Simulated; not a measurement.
**Run report: GeNH3O, nudged elastic band**

System: GeNH3O.
Method: UKS CAM-B3LYP-D4/def2-SVP.

It belongs to a series of runs on one base structure; here: band between the two ends. Figures and captions count atoms from 1; the log counts them from 0 in places.

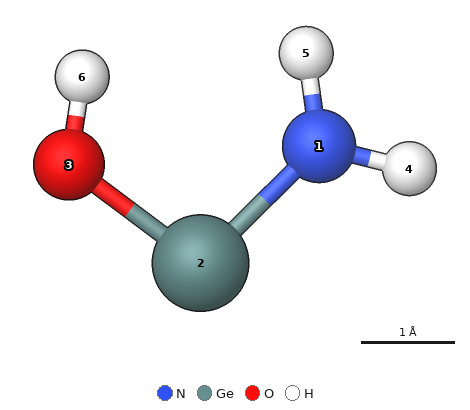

*The structure as given in the input (ball-and-stick view, seen on its broad side; atoms are numbered from 1 in the order of the input). Sticks mark near contacts.*

Input
```yaml
crystal:
  periodic: [false, false, false]
  atoms:
    - { symbol: "N", position_ang: [-0.77294, 0.044347, -0.56742] }
    - { symbol: Ge, position_ang: [0.578686, -1.159789, -0.341059] }
    - { symbol: O, position_ang: [1.49521, -0.305741, 0.93279] }
    - { symbol: H, position_ang: [-1.51709, -0.110053, -1.240646] }
    - { symbol: H, position_ang: [-0.895562, 0.92374, -0.071195] }
    - { symbol: H, position_ang: [1.153697, 0.543497, 1.24113] }
magnetization:
  spin_polarized: true
basis:
  gaussian: { orbitals: def2-SVP }
hamiltonian:
  xc: cam_b3lyp
  dispersion: d4
neb:
  order_check: false
  images: 5
  f_tol: 0.05
  max_iterations: 60
  final_atoms:
    - { symbol: "N", position_ang: [-1.29163158, 0.82268704, -0.44195848] }
    - { symbol: Ge, position_ang: [-0.13658198, -0.40137291, -0.3798827] }
    - { symbol: O, position_ang: [1.31567359, -0.58832584, 0.60624641] }
    - { symbol: H, position_ang: [-0.183626, -1.64244224, -1.24884196] }
    - { symbol: H, position_ang: [-1.13959997, 1.60452348, 0.1996106] }
    - { symbol: H, position_ang: [1.47776694, 0.14093146, 1.21842613] }
  initial_path:
    images:
      - { positions_ang: [[-0.77294, 0.044347, -0.56742], [0.578686, -1.159789, -0.341059], [1.49521, -0.305741, 0.93279], [-1.51709, -0.110053, -1.240646], [-0.895562, 0.92374, -0.071195], [1.153697, 0.543497, 1.24113]] }
      - { positions_ang: [[-0.92772651, 0.07242006, -0.39998036], [0.4937681, -1.00740092, -0.36097896], [1.45459724, -0.37645695, 0.95732528], [-1.32719541, -0.28057884, -1.38929803], [-0.94914737, 1.01043787, -0.0378208], [1.29770496, 0.51757979, 1.18435288]] }
      - { positions_ang: [[-1.08251303, 0.10049313, -0.23254071], [0.40885021, -0.85501285, -0.38089892], [1.41398447, -0.4471729, 0.98186055], [-1.13730082, -0.45110469, -1.53795007], [-1.00273274, 1.09713573, -0.0044466], [1.44171292, 0.49166258, 1.12757576]] }
      - { positions_ang: [[-1.23729954, 0.12856619, -0.06510107], [0.32393231, -0.70262477, -0.40081889], [1.37337171, -0.51788885, 1.00639583], [-0.94740623, -0.62163053, -1.6866021], [-1.05631812, 1.1838336, 0.02892759], [1.58572088, 0.46574537, 1.07079863]] }
      - { positions_ang: [[-1.25541022, 0.35993981, -0.19072021], [0.17042755, -0.60220748, -0.39384016], [1.354139, -0.54136785, 0.87301269], [-0.69281282, -0.9619011, -1.54068205], [-1.08407873, 1.32406356, 0.08582193], [1.54973623, 0.35747407, 1.1200078]] }
      - { positions_ang: [[-1.2735209, 0.59131343, -0.31633934], [0.01692278, -0.50179019, -0.38686143], [1.33490629, -0.56484685, 0.73962955], [-0.43821941, -1.30217167, -1.39476201], [-1.11183935, 1.46429352, 0.14271626], [1.51375159, 0.24920276, 1.16921697]] }
      - { positions_ang: [[-1.29163158, 0.82268704, -0.44195848], [-0.13658198, -0.40137291, -0.3798827], [1.31567359, -0.58832584, 0.60624641], [-0.183626, -1.64244224, -1.24884196], [-1.13959997, 1.60452348, 0.1996106], [1.47776694, 0.14093146, 1.21842613]] }
```

Launched with:
```bash
dft run input.yaml --threads 2 --pin off --max-ram 3072MiB --backend cpu --events-out ev --progress --plain --runs-dir out
```

What the program printed
```
Engine: dft, aarch64-unknown-linux-gnu
Functional definition: CAM-B3LYP
  parameter alpha = 0.19
  parameter beta = 0.46
  parameter omega = 0.33/bohr
  parameter ac = 0.81
  exchange = (1 - alpha - beta)*b88_x + beta*b88_x_sr(omega) + alpha*exact_x + beta*exact_x_lr(omega)
  correlation = (1 - ac)*vwn5_c + ac*lyp_c
801 factors; integrals over basis functions are off by at most 2.6e-4 eV
215 factors; integrals over basis functions are off by at most 1.6e-6 eV
mean field evaluation 1: about -60088.4963 eV, gradient 4.8e1 eV
mean field evaluation 2: about -60080.3312 eV, gradient 6.6e1 eV
mean field evaluation 4: about -60097.0492 eV, gradient 2.4e0 eV
mean field evaluation 8: about -60097.0796 eV, gradient 3.2e-2 eV
mean field -60097.07963570 eV, -2208.5269413484 hartree, gradient 5.2e-5 eV, S^2 0.000000; 0 other end points of the search recorded, 0 dependent functions left out
the calculation of the forces begins
reference -60097.07973373 eV, -2208.5269449507 hartree; 25, 25 occupied and 50, 50 virtual orbitals, 801 factors
799 factors; integrals over basis functions are off by at most 1.2e-3 eV
215 factors; integrals over basis functions are off by at most 1.4e-6 eV
mean field evaluation 16: about -60084.5276 eV, gradient 5.1e1 eV
mean field -60095.04105314 eV, -2208.4520248212 hartree, gradient 4.7e-5 eV, S^2 0.000000; 0 other end points of the search recorded, 0 dependent functions left out
[... from here on the field's lines of each further geometry are left out, up to the last ...]
NEB iter   1: max|band force component| = 3.161e0 eV/Å  barrier→ = 4.8666 eV  barrier← = 2.8251 eV  Δτ_max = 0.2000 Å  (371 SCF iters)
NEB iter   2: max|band force component| = 1.663e0 eV/Å  barrier→ = 4.2718 eV  barrier← = 2.2303 eV  Δτ_max = 0.1659 Å  (240 SCF iters)
NEB iter   3: max|band force component| = 1.220e0 eV/Å  barrier→ = 3.9120 eV  barrier← = 1.8705 eV  Δτ_max = 0.1888 Å  (334 SCF iters)
NEB iter   4: max|band force component| = 8.619e-1 eV/Å  barrier→ = 3.6701 eV  barrier← = 1.6286 eV  Δτ_max = 0.0958 Å  (262 SCF iters)
NEB iter   5: max|band force component| = 7.961e-1 eV/Å  barrier→ = 3.5860 eV  barrier← = 1.5444 eV  Δτ_max = 0.0823 Å  (226 SCF iters)
NEB iter   6: max|band force component| = 9.299e-1 eV/Å  barrier→ = 3.5775 eV  barrier← = 1.5360 eV  CI = image 4  Δτ_max = 0.1675 Å  (203 SCF iters)
NEB iter   7: max|band force component| = 6.540e-1 eV/Å  barrier→ = 3.8730 eV  barrier← = 1.8314 eV  CI = image 4  Δτ_max = 0.1816 Å  (226 SCF iters)
NEB iter   8: max|band force component| = 9.314e-1 eV/Å  barrier→ = 3.7857 eV  barrier← = 1.7442 eV  CI = image 4  Δτ_max = 0.0928 Å  (304 SCF iters)
NEB iter   9: max|band force component| = 1.483e-1 eV/Å  barrier→ = 3.8408 eV  barrier← = 1.7992 eV  CI = image 4  Δτ_max = 0.0233 Å  (264 SCF iters)
NEB iter  10: max|band force component| = 7.291e-2 eV/Å  barrier→ = 3.8398 eV  barrier← = 1.7983 eV  CI = image 4  Δτ_max = 0.0239 Å  (212 SCF iters)
NEB iter  11: max|band force component| = 1.302e-1 eV/Å  barrier→ = 3.8401 eV  barrier← = 1.7986 eV  CI = image 4  Δτ_max = 0.0103 Å  (206 SCF iters)
the calculation of the forces begins
reference -60094.24752936 eV, -2208.4228633599 hartree; 25, 25 occupied and 50, 50 virtual orbitals, 801 factors
801 factors; integrals over basis functions are off by at most 9.9e-4 eV
215 factors; integrals over basis functions are off by at most 1.3e-6 eV
mean field evaluation 672: about -60093.2279 eV, gradient 2.2e-5 eV
mean field -60093.24281121 eV, -2208.3859406490 hartree, gradient 2.3e-5 eV, S^2 0.177350; 6 other end points of the search recorded, 0 dependent functions left out
the calculation of the forces begins
reference -60093.24290893 eV, -2208.3859442400 hartree; 25, 25 occupied and 50, 50 virtual orbitals, 801 factors
NEB iter  12: max|band force component| = 3.218e-2 eV/Å  barrier→ = 3.8393 eV  barrier← = 1.7978 eV  CI = image 4  Δτ_max = 0.0000 Å  (448 SCF iters)
```

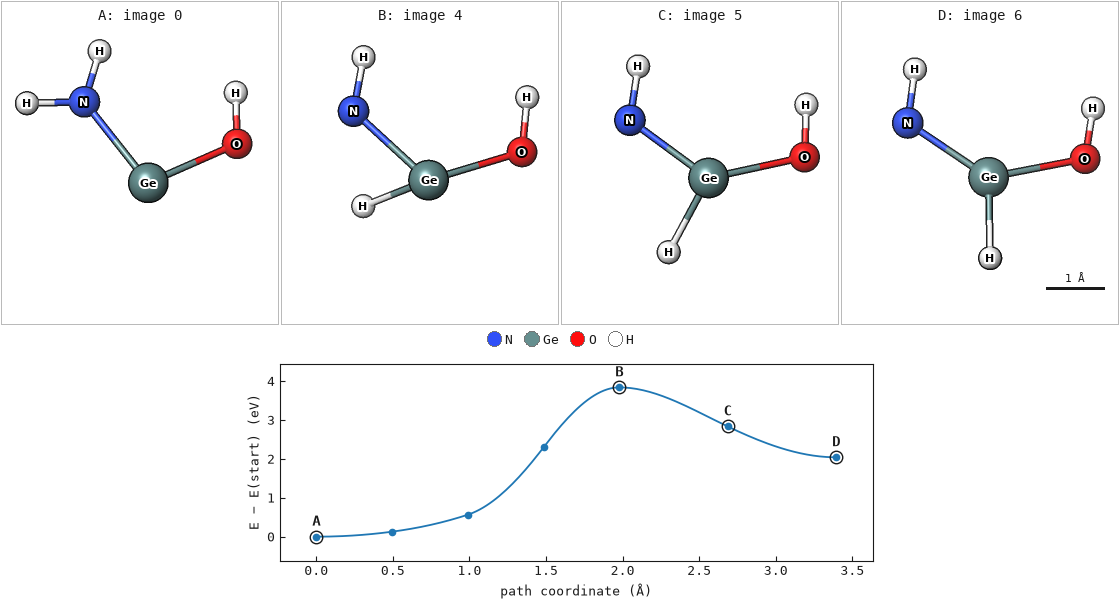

*Images of the last band (counted from 0; ball-and-stick, seen on its broad side) above the energy along the path; the line is a cubic interpolation that uses the forces.*

The highest image is number 4, 3.839 eV above the start and 1.798 eV above the end (the climbing image); the end lies 2.042 eV above the start. The path is 3.39 Å long. The band converged in 12 iterations.

```
Total energy: -60093.32008021 eV, -2208.3887802324 hartree
Atom 0 at    -1.261539     0.372857    -0.255045 Å, force    -0.031384     0.016821     0.001166 eV/Å
Atom 1 at    -0.132982    -0.976896     0.012634 Å, force     0.019492    -0.023472     0.014799 eV/Å
Atom 2 at     1.459628    -0.514174     0.669586 Å, force     0.006776    -0.005393     0.002623 eV/Å
Atom 3 at    -0.476603    -0.668867    -1.528047 Å, force     0.001958     0.000771    -0.016731 eV/Å
Atom 4 at    -1.042670     1.347361     0.008027 Å, force    -0.000321     0.009921    -0.003092 eV/Å
Atom 5 at     1.496166     0.375721     1.046445 Å, force     0.003479     0.001352     0.001235 eV/Å
Dipole moment:     0.097533     0.312666     0.130889 e Å
this run last wrote the band of iteration 12 to [file]
```

The last band as extended XYZ (Å, eV, eV/Å)
```
6
Properties=species:S:1:pos:R:3:forces:R:3 image=0 energy=-60097.15930
N    -0.7729    0.0443   -0.5674    0.0028   0.0142   0.0116
Ge    0.5787   -1.1598   -0.3411    0.0066  -0.0006   0.0043
O     1.4952   -0.3057    0.9328   -0.0028   0.0014  -0.0009
H    -1.5171   -0.1101   -1.2406   -0.0062  -0.0038  -0.0070
H    -0.8956    0.9237   -0.0712   -0.0004  -0.0049  -0.0037
H     1.1537    0.5435    1.2411    0.0000  -0.0063  -0.0043
6
Properties=species:S:1:pos:R:3:forces:R:3 image=1 energy=-60097.03104
N    -0.8867    0.0113   -0.4728    0.2215   0.0472  -0.0719
Ge    0.4373   -1.2204   -0.1892    0.1489  -0.0007  -0.0927
O     1.5199   -0.3324    0.9141   -0.0415  -0.0490   0.2073
H    -1.2650   -0.0068   -1.4135   -0.4277  -0.0284   0.0073
H    -1.0787    0.8974   -0.0106    0.1616   0.0060  -0.0410
H     1.3152    0.5868    1.1256   -0.0628   0.0250  -0.0091
6
Properties=species:S:1:pos:R:3:forces:R:3 image=2 energy=-60096.59431
N    -1.0700    0.0354   -0.4028    0.3973  -0.1859  -0.1511
Ge    0.2054   -1.2448   -0.0255    0.2902  -0.3394   0.1300
O     1.5393   -0.3680    0.7613    0.0072  -0.0739   0.4020
H    -0.9129   -0.0119   -1.4213   -0.8925   0.6533   0.0672
H    -1.1352    0.9931   -0.0415    0.2431  -0.2100  -0.3670
H     1.4154    0.5322    1.0835   -0.0453   0.1559  -0.0812
6
Properties=species:S:1:pos:R:3:forces:R:3 image=3 energy=-60094.86297
N    -1.2017    0.1689   -0.3432    1.0908  -1.0469  -1.6347
Ge    0.0230   -1.1343   -0.0024    0.6316  -1.6845   0.9652
O     1.5237   -0.4177    0.6234    0.0364   0.1173   0.3431
H    -0.6485   -0.2747   -1.4198   -2.2836   3.1032   1.8112
H    -1.1343    1.1540    0.0356    0.4559  -0.7554  -1.4692
H     1.4797    0.4397    1.0600    0.0690   0.2662  -0.0155
6
Properties=species:S:1:pos:R:3:forces:R:3 image=4 energy=-60093.31998
N    -1.2615    0.3729   -0.2550   -0.0314   0.0168   0.0012
Ge   -0.1330   -0.9769    0.0126    0.0195  -0.0235   0.0148
O     1.4596   -0.5142    0.6696    0.0068  -0.0054   0.0026
H    -0.4766   -0.6689   -1.5280    0.0020   0.0008  -0.0167
H    -1.0427    1.3474    0.0080   -0.0003   0.0099  -0.0031
H     1.4962    0.3757    1.0464    0.0035   0.0014   0.0012
6
Properties=species:S:1:pos:R:3:forces:R:3 image=5 energy=-60094.32461
N    -1.2818    0.6102   -0.3257   -0.1516   0.5122   0.0182
Ge   -0.1805   -0.6567   -0.1236    0.0399   0.8720  -0.5586
O     1.3829   -0.5912    0.7090   -0.0505  -0.1081  -0.1253
H    -0.3160   -1.2195   -1.5104    0.4378  -1.3279  -0.0407
H    -1.0594    1.5011    0.1104   -0.3053   0.2370   0.6369
H     1.4969    0.2921    1.0940    0.0297  -0.1852   0.0694
6
Properties=species:S:1:pos:R:3:forces:R:3 image=6 energy=-60095.11778
N    -1.2916    0.8227   -0.4420   -0.0023   0.0014  -0.0007
Ge   -0.1366   -0.4014   -0.3799    0.0047  -0.0008   0.0038
O     1.3157   -0.5883    0.6062   -0.0019   0.0001  -0.0023
H    -0.1836   -1.6424   -1.2488   -0.0005   0.0003  -0.0004
H    -1.1396    1.6045    0.1996    0.0005  -0.0007  -0.0006
H     1.4778    0.1409    1.2184   -0.0005  -0.0003   0.0001
```

Key numbers

- outcome: converged
- highest image above the start: 3.839 eV
- highest image above the end: 1.798 eV
- hardware: 2 threads of Arm Neoverse V2, 24 GiB of memory available, shared host
- wall time: 2.5 min (CPU time 4.8 min)
- peak memory: 0.24 GiB

Remarks

⟨S²⟩ is 0.18 against 0.00 for a pure state: the solution is spin-contaminated. Whether the highest image is a saddle point, and of what order, was not checked.
